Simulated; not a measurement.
# Random alloy of the zinc-blende GaP-GaAs line, x = 0.25 (64 atoms): from LDA to hybrid functionals, part 3 of 4

Aim: see how levels and forces of random alloy of the zinc-blende GaP-GaAs line, x = 0.25 (64 atoms) change from semilocal to hybrid functionals, and at what cost.

Kohn-Sham DFT, PBE, PAW (set soft_2), plane waves.

The cell: 32 Ga, 24 P and 8 As. The host structure and its lattice constant were typed by rule, without a check against the phase diagram. The Brillouin zone is sampled at Γ only, in a cell whose shortest periodic width is 11 Å.

So far. Step 5 (Functional LDA): Forces differ from the reference by 31 meV/Å r.m.s., 9.0 % of their size; the pressure by -4.9 GPa and the gap by -0.23 eV. Step 6 (Functional PBE0): Forces differ from the reference by 14 meV/Å r.m.s., 4.2 % of their size; the pressure by -2.2 GPa and the gap by +1.7 eV. It took 6 min and 23 cycles; the reference's time can't be set against it, since the two runs asked for unlike analyses.

## (7) Functional PBEsol

PBEsol restores the gradient expansion of exchange for slowly varying densities and usually gives shorter bonds in solids than PBE.

This step: Kohn-Sham DFT, PBEsol, PAW (set soft_2), plane waves.

Input file input.yaml:

```yaml
crystal:
  lattice:
    - [11.14, 0.0, 0.0]
    - [0.0, 11.14, 0.0]
    - [0.0, 0.0, 11.14]
  atoms:
    [... the 64 atom lines of step 2 ...]
kpoints:
  mp_grid: { grid: [1, 1, 1] }
hamiltonian:
  xc: pbesol
scf:
  occupations: { method: fermi_dirac, width: 0.025 }
output:
  forces: true
  stress: true
  populations: true
  dos:
    method: { smearing: { sigma: 0.08 } }
    de: 0.1
    projected: { site_lists: { As: [As], Ga: [Ga], P: [P] } }
  eigenvalues: true
```

Command:

```
$ dft run input.yaml --threads 4 --pin off --max-ram 8192MiB --backend cpu --events-out ev --progress --plain --runs-dir out
```

Numbers of over 12 decimals in the logs are rounded to 6 here.

The log of the run:

```text
[...]
Crystal: 64 atoms, lattice volume = 1382.470 Å³
Basis set: ecut = 420 eV, 27081 PW (Γ), exchange–correlation on 150×150×150 points (8 copies of the dense FFT grid, shifted against one another)
Bands: 394, of which v1, the nominal top of the filled ones, is band 328 counted from 1 (327 counted from 0)
Symmetry: 1 space group operations
[...]
k-points: 1
[...]
SCF iter   1: F=—  HF=-176065.113793 eV  |F-HF|=—  |Δ(HF+E_count)|=         —  Δρ=1.95e-3  dr2=9.37e-2  ethr=1.77e-3  ⟨swp⟩=7.0  Hψ=1593  notcnv=0
[...]
SCF iter   7: F=—  HF=-176065.022116 eV  |F-HF|=—  |Δ(HF+E_count)|=   3.01e-6  Δρ=6.13e-6  dr2=4.30e-7  ethr=4.06e-10  ⟨swp⟩=2.0  Hψ=667  notcnv=0  defer=55
SCF iter   8: F=-176065.022116 eV  HF=-176065.022116 eV  |F-HF|=3.10e-8  |Δ(HF+E_count)|=   1.60e-7  Δρ=1.72e-6  dr2=3.67e-8  ethr=1.52e-11  ⟨swp⟩=15.0  Hψ=2491  notcnv=0
SCF 1 converged in 8 iterations: F = -176065.022116 eV  dr2 = 3.67e-8
[...]
SCF converged after 8 iterations
Free energy (F): -176065.022116 eV
[...]
Internal energy: -176065.022116 eV  (E = F + TS)
E sigma→0 (E₀):  -176065.022116 eV
Fermi energy:    7.435818 eV
[...]
Σ components = -176065.022116   (vs F -176065.022116, Δ=0.00e0)
--- Forces (eV/Å), atoms counted from 1 ---
  atom   1  Ga    -0.87571562     0.58898005     0.36431533
  atom   2  P      0.38598264    -0.15928289     0.38049440
  atom   3  Ga    -0.38013617     0.22628620    -0.27639743
  atom   4  P      0.06866567    -0.13122027     0.45355325
[...]
atom  64  P     -0.01761603    -0.08629136    -0.01298177
  max |Σ_I F_I| component: 6.58e-6 eV/Å
--- Stress (GPa, compression-positive) ---
       -2.617331       0.081126      -0.092162
        0.081126      -2.599069       0.125140
       -0.092162       0.125141      -2.601533
  P = ⅓ Tr σ = -2.6060 GPa (-26.060 kbar)
--- Band table (eV) ---
[...]
--- Löwdin populations: 64 sites ---
  site symbol       q [e]
     0     Ga     12.9435
     1      P      5.0123
     2     Ga     12.9466
[...]
63      P      5.0187
  spilling = 0.002117 (of n_electrons = 656.000000)
```

Elapsed: 26 s, on 4 threads of AMD EPYC 7B13 (Zen 3), shared host; peak memory 1.9 GiB.

Forces differ from the reference by 16 meV/Å r.m.s., 4.8 % of their size; the pressure by -2.9 GPa and the gap by -0.081 eV.

## (8) Functional B3LYP

B3LYP mixes in a fifth of exact exchange at all ranges, with LYP correlation.

This step: Kohn-Sham DFT, B3LYP, PAW (set soft_2), plane waves.

input.yaml: that of step 7 with these lines changed.

```diff
@@ -10,3 +10,3 @@
 hamiltonian:
-  xc: pbesol
+  xc: b3lyp
 scf:
```

The log of the run:

```text
[...]
Crystal: 64 atoms, lattice volume = 1382.470 Å³
Basis set: ecut = 420 eV, 27081 PW (Γ), exchange–correlation on 150×150×150 points (8 copies of the dense FFT grid, shifted against one another)
Bands: 394, of which v1, the nominal top of the filled ones, is band 328 counted from 1 (327 counted from 0)
Symmetry: 1 space group operations
[...]
k-points: 1
[...]
SCF iter   1: F=—  HF=-178463.712546 eV  |F-HF|=—  |Δ(HF+E_count)|=         —  Δρ=5.50e-3  dr2=6.13e-1  ethr=1.77e-3  ⟨swp⟩=19.0  Hψ=1918  notcnv=0
[...]
SCF iter   6: F=-178463.481196 eV  HF=-178463.481213 eV  |F-HF|=1.61e-5  |Δ(HF+E_count)|=   1.81e-4  Δρ=7.44e-5  dr2=6.19e-5  ethr=9.35e-9  ⟨swp⟩=6.0  Hψ=1913  notcnv=0  defer=8
SCF 1 stopped early in 6 iterations: F = -178463.481196 eV  dr2 = 6.19e-5
[...]
Frozen-core exchange: fock
SCF iter   1: F=—  HF=-178525.559302 eV  |F-HF|=—  |Δ(HF+E_count)|=         —  Δρ=9.89e-3  dr2=5.28e-1  ethr=9.44e-8  ⟨swp⟩=20.0  Hψ=2524  notcnv=2
[...]
SCF iter   7: F=—  HF=-178525.490380 eV  |F-HF|=—  |Δ(HF+E_count)|=   5.39e-3  Δρ=1.84e-4  dr2=2.62e-4  ethr=1.10e-8  ⟨swp⟩=9.0  Hψ=1532  notcnv=0  defer=1
SCF iter   8: F=-178525.490237 eV  HF=-178525.490241 eV  |F-HF|=3.96e-6  |Δ(HF+E_count)|=   1.38e-4  Δρ=2.58e-5  dr2=1.20e-5  ethr=1.10e-8  ⟨swp⟩=4.0  Hψ=1172  notcnv=0
SCF 2 stopped early in 8 iterations: F = -178525.490237 eV  dr2 = 1.20e-5
[...]
hybrid outer 1: dexx = +2.204e-1 eV, tail = 4.52e-4 eV
Frozen-core exchange: fock
SCF iter   1: F=—  HF=-178525.488070 eV  |F-HF|=—  |Δ(HF+E_count)|=         —  Δρ=3.98e-5  dr2=3.68e-5  ethr=3.44e-7  ⟨swp⟩=18.0  Hψ=1020  notcnv=0
[...]
SCF iter   6: F=—  HF=-178525.488087 eV  |F-HF|=—  |Δ(HF+E_count)|=   4.48e-7  Δρ=1.63e-6  dr2=1.11e-7  ethr=1.43e-11  ⟨swp⟩=6.0  Hψ=1224  notcnv=0  defer=9
SCF iter   7: F=-178525.488087 eV  HF=-178525.488087 eV  |F-HF|=2.68e-9  |Δ(HF+E_count)|=   2.41e-8  Δρ=3.47e-7  dr2=5.87e-9  ethr=1.43e-11  ⟨swp⟩=4.0  Hψ=815  notcnv=0  defer=8
SCF 3 converged in 7 iterations: F = -178525.488087 eV  dr2 = 5.87e-9
[...]
Frozen-core exchange: fock
SCF iter   1: F=—  HF=-178525.488086 eV  |F-HF|=—  |Δ(HF+E_count)|=         —  Δρ=9.41e-7  dr2=8.85e-9  ethr=1.19e-10  ⟨swp⟩=20.0  Hψ=1241  notcnv=8
[...]
SCF iter   2: F=-178525.488086 eV  HF=-178525.488086 eV  |F-HF|=1.57e-9  |Δ(HF+E_count)|=  1.16e-10  Δρ=3.31e-7  dr2=3.52e-9  ethr=2.74e-12 (applied; sched 1.18e-12)  ⟨swp⟩=5.0  Hψ=1039  notcnv=0
SCF 4 converged in 2 iterations: F = -178525.488086 eV  dr2 = 3.52e-9
[...]
Free energy (F): -178525.488086 eV
Frozen-core exchange: fock
[...]
Internal energy: -178525.488086 eV  (E = F + TS)
E sigma→0 (E₀):  -178525.488086 eV
Fermi energy:    7.719011 eV
[...]
Σ components = -178525.488086   (vs F -178525.488086, Δ=0.00e0)
--- Forces (eV/Å), atoms counted from 1 ---
  atom   1  Ga    -0.94014197     0.63082200     0.38760196
  atom   2  P      0.42369596    -0.17046800     0.42410908
  atom   3  Ga    -0.41518987     0.24702015    -0.30213369
  atom   4  P      0.07728457    -0.15266167     0.50277467
[...]
atom  64  P     -0.01620946    -0.09741923    -0.02041931
  max |Σ_I F_I| component: 1.11e-4 eV/Å
--- Stress (GPa, compression-positive) ---
        1.195849       0.085880      -0.097783
        0.085880       1.215549       0.132224
       -0.097783       0.132224       1.213510
  P = ⅓ Tr σ = 1.2083 GPa (12.083 kbar)
--- Band table (eV) ---
[...]
--- Löwdin populations: 64 sites ---
  site symbol       q [e]
     0     Ga     12.8798
     1      P      5.0729
     2     Ga     12.8804
[...]
63      P      5.0793
  spilling = 0.002378 (of n_electrons = 656.000000)
```

Wall time 5.9 min (4 threads); peak memory 4.3 GiB.

Forces differ from the reference by 16 meV/Å r.m.s., 4.6 % of their size; the pressure by +0.93 GPa and the gap by +1.2 eV. It took 5.9 min and 23 cycles; the reference's time can't be set against it, since the two runs asked for unlike analyses.

## (9) What each setting buys

Each row is set against the plane-wave reference (Kohn-Sham DFT, PBE, PAW (set soft_2), plane waves; r.m.s. force component 0.340 eV/Å). Times are for 4 threads of AMD EPYC 7B13 (Zen 3), shared host. The reference's time includes grids, which some other runs skip.

```csv
run,"Δ force, r.m.s. (meV/Å)",share of r.m.s. force (%),Δ pressure (GPa),Δ gap (eV),cycles,time,host memory (GiB)
reference,-,-,-,-,9,29 s,1.9
functional HSE06,13.3,3.91,-1.94,0.976,23,5.6 min,4.4
functional r2SCAN (500 eV),12.0,3.53,-2.51,0.507,9,58 s,4.3
functional LDA,30.6,8.99,-4.93,-0.228,8,22 s,1.8
functional PBE0,14.3,4.21,-2.18,1.65,23,6 min,4.4
functional PBEsol,16.5,4.84,-2.88,-0.0813,8,26 s,1.9
functional B3LYP,15.7,4.61,0.933,1.18,23,5.9 min,4.3
```

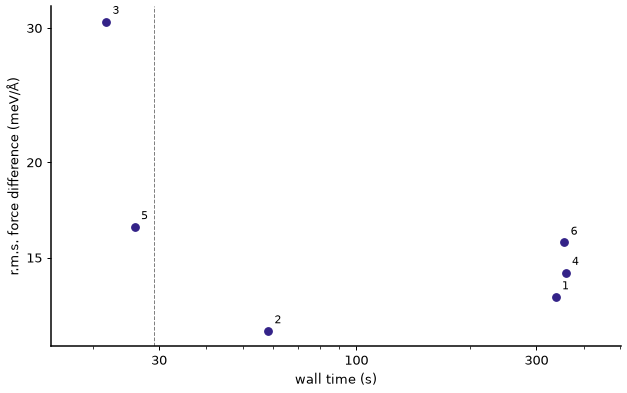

Force difference from the reference against wall time; the dashed line marks the reference's time. Points: 1 functional HSE06; 2 functional r2SCAN (500 eV); 3 functional LDA; 4 functional PBE0; 5 functional PBEsol; 6 functional B3LYP.

## (10) What the reference run shows

The comparisons rest on this run, so its electronic structure is set out here.

Length of the force by element:

```csv
element,coordination,atoms,mean length of the force (eV/Å),spread,least,most
As,all,8,0.445,0.138,0.330,0.72
Ga,all,32,0.636,0.306,0.0804,1.17
P,all,24,0.394,0.190,0.0879,0.861
```

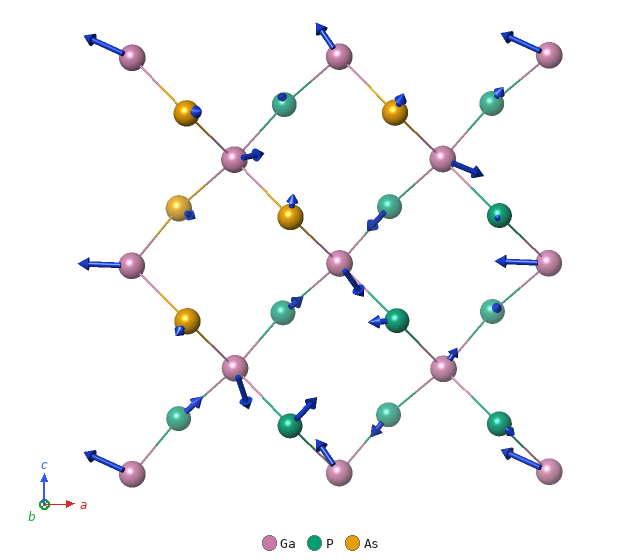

Forces as arrows; the longest in the cell is 1.17 eV/Å. Drawn is a slice 5 Å thick, seen along the normal of the ac plane.

Löwdin charges by element (they lack the spilled electrons, 0.023 e an atom on average):

```csv
element,coordination,atoms,mean charge (e),spread,least,most
As,all,8,-0.0238,0.0034,-0.0298,-0.0187
Ga,all,32,0.0795,0.0032,0.073,0.0852
P,all,24,-0.0379,0.0043,-0.0453,-0.0301
```

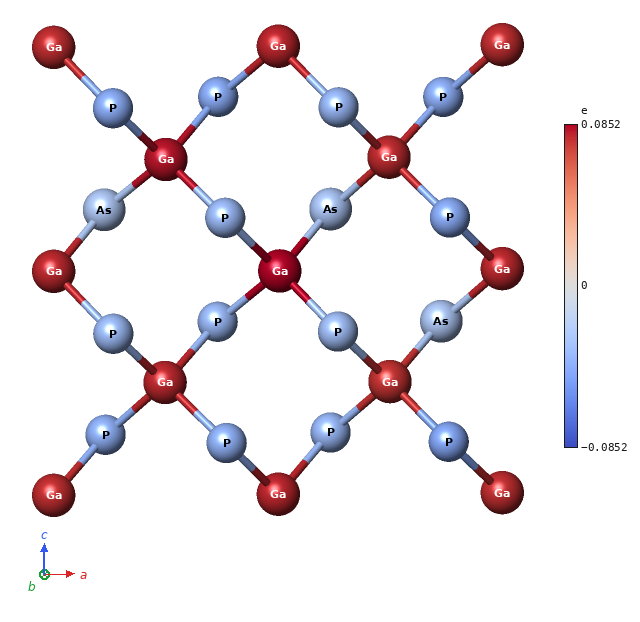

Atoms coloured by Löwdin charge. Drawn is a slice 5 Å thick, seen along the normal of the ac plane.

States in the cell by windows of 1 eV, zero at the Fermi level; the larger projections on atomic orbitals stand beside the total:

```csv
from (eV),to (eV),total,P p,Ga p,Ga s,As p,P s,Ga d
-18,-16,0.0,0.0,0.0,0.0,0.0,0.0,0.0
-16,-15,302.2,0.8,0.4,0.1,0.3,1.1,298.9
-15,-14,17.9,0.0,0.0,0.0,0.0,0.0,17.8
-14,-13,0.2,0.0,0.0,0.1,0.0,0.1,0.0
-13,-12,6.4,0.1,1.0,1.8,0.1,1.1,0.1
-12,-11,24.3,0.7,5.5,4.6,0.3,7.2,0.7
-11,-10,24.7,0.4,6.1,2.9,0.2,12.7,0.7
-10,-9,8.4,0.0,2.5,0.0,0.0,5.4,0.3
-9,-8,0.0,0.0,0.0,0.0,0.0,0.0,0.0
-8,-7,16.4,4.9,1.0,7.8,2.3,0.1,0.0
-7,-6,14.5,4.7,1.2,6.2,1.5,0.5,0.0
-6,-5,19.1,6.0,2.1,6.5,1.9,1.9,0.1
-5,-4,16.0,5.7,1.8,3.6,2.3,1.9,0.1
-4,-3,55.8,25.8,20.0,1.2,7.8,0.3,0.2
-3,-2,24.1,13.2,7.0,0.0,3.6,0.0,0.2
-2,-1,40.1,22.4,10.0,0.0,7.2,0.0,0.3
-1,0,6.0,3.9,0.6,0.0,1.3,0.0,0.1
0,1,10.4,0.6,2.0,4.0,0.2,2.4,0.0
1,2,23.6,3.9,8.6,5.1,1.2,1.6,0.1
2,3,34.0,6.5,10.5,6.6,1.9,3.5,0.0
3,4,15.2,3.4,7.2,1.7,0.7,0.4,0.0
```

The curve was stored every 0.10 eV, coarse against its broadening of 0.08 eV, so these counts are rough.

The stored curve holds about 576 of the 656 electrons; the rest, give or take the few that broadening carries across the Fermi level, lie in deeper levels below its range.

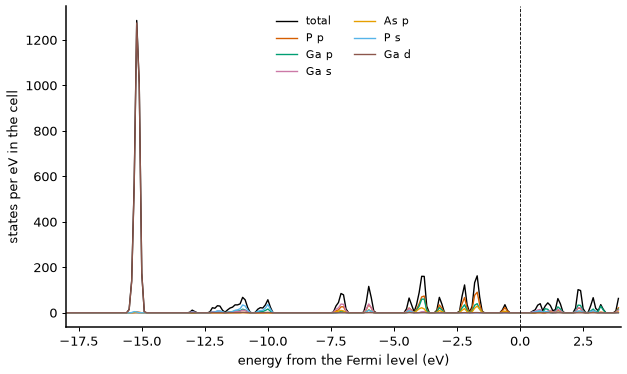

Total and projected density of states, with the broadening of the input.

The levels nearest the highest filled one (over half full), pooled over k-points and spins:

```csv
level less the highest filled one (eV),occupation
-1.06,2
-1.06,2
-1.04,2
-0.0415,2
-0.0377,2
0,2
1.14,0
1.31,0
1.33,0
1.35,0
1.36,0
1.59,0
```

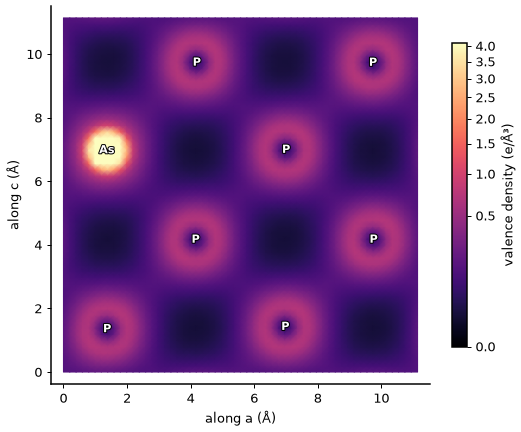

Valence density in the ac plane at fractional y = 0.122, with atoms of P and As within 0.2 Å of it. It is the smooth field of the valence electrons, not physical close to the nuclei. The colour scale is stretched toward low values.

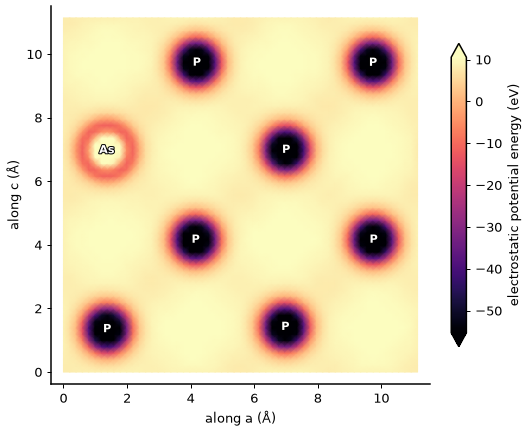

Electrostatic potential energy in the ac plane at fractional y = 0.122, with atoms of P and As within 0.2 Å of it. With pseudopotentials it is smooth inside the atoms' cores, unlike the true potential.

Mean Löwdin charges: As -0.02, Ga +0.08, P -0.04 e. Charges this small depend on the projection, at times even in sign.

(Continued in part 4 of 4.)

[Logs are printed without paths, hosts, clocks, repeated set-up lines and the standing remarks that a program may print on its own settings, such as how far it seeks lower states.]

[Hosts, paths, dates, database ids (printed as entryN), source tags and the programs' standing remarks are cut or masked in the printed files.]
